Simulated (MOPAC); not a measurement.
# PM6-D3 run of CH4F2SSn (SMILES [CH3][Sn]([F])([F])[SH])

What is the vertical ionisation energy of CH4F2SSn at PM6-D3? 

The calculation is run with MOPAC 23.2.5.

2 further runs of the same task are left out: 2 set aside as unsound or not needed.

## Step 1: The molecule

CH4F2SSn: 9 atoms, total charge 0, spin state singlet. As SMILES, `[CH3][Sn]([F])([F])[SH]`. Geometry: optimised at PM6-D3. This is one conformer, not always the lowest.

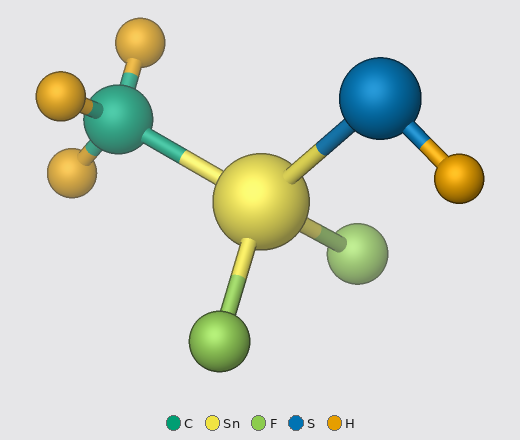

The structure, seen from a chosen angle (carbon teal, tin yellow, fluorine green, sulfur blue, hydrogen amber).

## Step 2: Vibrational wavenumbers at PM6-D3

Input file ch4f2ssn.mop:

```
FORCE THERMO PM6-D3 THREADS=1 AUX(PRECISION=6)
job CH4F2SSn

C     -1.029335 +1    -0.855560 +1    -0.852738 +1
Sn     0.488102 +1     0.098686 +1     0.233404 +1
F      1.166001 +1    -1.067395 +1     1.670720 +1
F      2.071577 +1     0.414808 +1    -0.897004 +1
S     -0.049361 +1     2.202636 +1     1.258653 +1
H     -0.665045 +1    -1.783785 +1    -1.298590 +1
H     -1.878301 +1    -1.111898 +1    -0.217888 +1
H     -1.398722 +1    -0.228552 +1    -1.664989 +1
H      1.152479 +1     2.466137 +1     1.834952 +1
```

Started as:

```console
$ mopac ch4f2ssn.mop
```

ch4f2ssn.out (excerpt; [...] marks lines left out):

```text
MOPAC v23.2.5
PM6-D3 CALCULATION RESULTS
[...]
           Empirical Formula: C H4 Sn F2 S  =     9 atoms
      MOLECULAR POINT GROUP   :   Cs
[...]
 DIPOLE           X         Y         Z       TOTAL
 POINT-CHG.    -3.044    -0.525    -0.820     3.196
 HYBRID         0.309    -0.257    -0.401     0.568
 SUM           -2.734    -0.782    -1.221     3.095
          GRADIENT NORM =   0.01238
[...]
          ZERO POINT ENERGY      28.854 KCAL/MOL
[...]
 FREQUENCY            46.15         S 5 -- H 9         +21.0% (119.3%)      0.0%
[...]
 FREQUENCY           120.78         C 1 -- Sn2         +25.4% (278.3%)     27.6%
[...]
 FREQUENCY          2655.63         S 5 -- H 9         +99.9% (100.0%)    100.0%
[...]
 FREQUENCY          2697.81         C 1 -- H 6         +66.5% ( 84.1%)     99.3%
[...]
 FREQUENCY          2701.82         C 1 -- H 7         +49.1% ( 72.3%)     98.2%
[...]
 FREQUENCY          2793.78         C 1 -- H 7         +34.0% ( 56.0%)     95.9%
[...]
   TEMP. (K)   PARTITION FUNCTION   H.O.F.    ENTHALPY  HEAT CAPACITY ENTROPY
                                   KCAL/MOL   CAL/MOLE    CAL/K/MOL  CAL/K/MOL
 298.00  VIB.     0.4625D+03                  3630.3842    20.3821    24.3774
         ROT.     0.3285D+06                   888.2803     2.9808    28.2231
         INT.     0.1520D+09                  4518.6645    23.3629    52.6005
         TRA.     0.2833D+28                  1480.4672     4.9680    41.8525
         TOT.                     -145.541    5999.1317    28.3309    94.4529
 200.00  VIB.     0.5467D+02                  1838.0940    16.0344    17.1419
         ROT.     0.1806D+06                   596.1613     2.9808    27.0344
[...]
           FORCE CONSTANT IN CARTESIAN COORDINATES (Millidynes/A)
    ATOM   CHEMICAL       X               Y               Z
   NUMBER   SYMBOL  FORCE CONSTANT  FORCE CONSTANT  FORCE CONSTANT
      1       C        4.476371        5.904513        5.881577
      2      Sn        4.708292        4.582545        4.421305
      3       F        0.554651        3.055304        0.118451
      4       F        0.555459        0.631064        2.541882
      5       S        4.213465        0.878087        2.013154
      6       H        1.054893        1.426180        2.744722
      7       H        1.133117        1.205122        2.971602
      8       H        1.132180        3.629414        0.548246
      9       H        3.712513        0.184310        0.443290
[...]
 * JOB ENDED NORMALLY *
[...]
```

It took 0.28 s on 1 thread of Arm Neoverse N1, shared host.

## Step 3: The doublet cation: the energy at PM6-D3

Input file run.mop:

```
UHF DOUBLET 1SCF DISP CHARGE=1 PM6-D3 THREADS=1 AUX(PRECISION=6)


C     -1.029335 1    -0.855560 1    -0.852738 1
Sn     0.488102 1     0.098686 1     0.233404 1
F      1.166001 1    -1.067395 1     1.670720 1
F      2.071577 1     0.414808 1    -0.897004 1
S     -0.049361 1     2.202636 1     1.258653 1
H     -0.665045 1    -1.783785 1    -1.298590 1
H     -1.878301 1    -1.111898 1    -0.217888 1
H     -1.398722 1    -0.228552 1    -1.664989 1
H      1.152479 1     2.466137 1     1.834952 1
```

Started as:

```console
$ mopac run.mop
```

run.out (excerpt; [...] marks lines left out):

```text
MOPAC v23.2.5
PM6-D3 CALCULATION RESULTS
[...]
           Empirical Formula: C H4 Sn F2 S  =     9 atoms
      MOLECULAR POINT GROUP   :   Cs
[...]
     SCF FIELD WAS ACHIEVED
[...]
                              SUM =         77.02903 KCAL/MOL = FINAL HEAT OF FORMATION
          TOTAL ENERGY            =      -1360.29684 EV
          ELECTRONIC ENERGY       =      -3321.94795 EV
          CORE-CORE REPULSION     =       1961.65112 EV
          COSMO AREA              =        140.59 SQUARE ANGSTROMS
          COSMO VOLUME            =        132.80 CUBIC ANGSTROMS
          IONIZATION POTENTIAL    =         16.536690 EV
          ALPHA SOMO LUMO (EV)    =        -16.650 -6.894
          BETA  SOMO LUMO (EV)    =        -16.537 -9.211
          NO. OF ALPHA ELECTRONS  =         16
          NO. OF BETA  ELECTRONS  =         15
          MOLECULAR WEIGHT        =        204.7894         POINT GROUP:  Cs
[...]
              NET ATOMIC CHARGES AND DIPOLE CONTRIBUTIONS
  ATOM NO.   TYPE          CHARGE      No. of ELECS.   s-Pop       p-Pop       d-Pop
    1          C          -0.811425        4.8114     1.11981     3.69161
    2         Sn           1.677608        2.3224     1.06676     1.25563
    3          F          -0.481837        7.4818     1.97928     5.50256
    4          F          -0.481842        7.4818     1.97928     5.50256
    5          S           0.203713        5.7963     1.91816     3.69713     0.18099
    6          H           0.237469        0.7625     0.76253
    7          H           0.216138        0.7839     0.78386
    8          H           0.215213        0.7848     0.78479
    9          H           0.224964        0.7750     0.77504
 DIPOLE           X         Y         Z       TOTAL
 POINT-CHG.    -4.914     5.651     1.531     7.644
 HYBRID        -0.058     0.968     0.538     1.109
 SUM           -4.972     6.619     2.068     8.533
[...]
                    (S**2)  =    0.760494
[...]
 * JOB ENDED NORMALLY *
[...]
```

Run time: 0.06 s. Hardware: 1 thread of Arm Neoverse N1, shared host.

## Step 4: Results

Level: PM6-D3.

| quantity | value |
| --- | --- |
| run 2, PM6-D3: heat of formation | -145.5 kcal/mol |
| run 2, PM6-D3: lowest harmonic wavenumber | 46 cm⁻¹ |
| run 2, PM6-D3: highest harmonic wavenumber | 2794 cm⁻¹ |
| run 2, PM6-D3: zero-point energy | 120.7 kJ/mol |
| doublet cation: total energy | -49.98999 Eh |
| doublet cation: HOMO energy (over α and β) | -16.54 eV |
| doublet cation: LUMO energy (over α and β) | -9.21 eV |
| doublet cation: dispersion energy | -4.30 kJ/mol |
| doublet cation: heat of formation | 77.0 kcal/mol |
| doublet cation: ⟨S²⟩ | 0.760 |
| vertical ionisation energy (to the doublet cation) | 9.652 eV |

**Reading.** The vertical ionisation energy comes to 9.65 eV (931 kJ/mol). All 21 modes (run 2, PM6-D3) are real, so the shape is a minimum at this level.
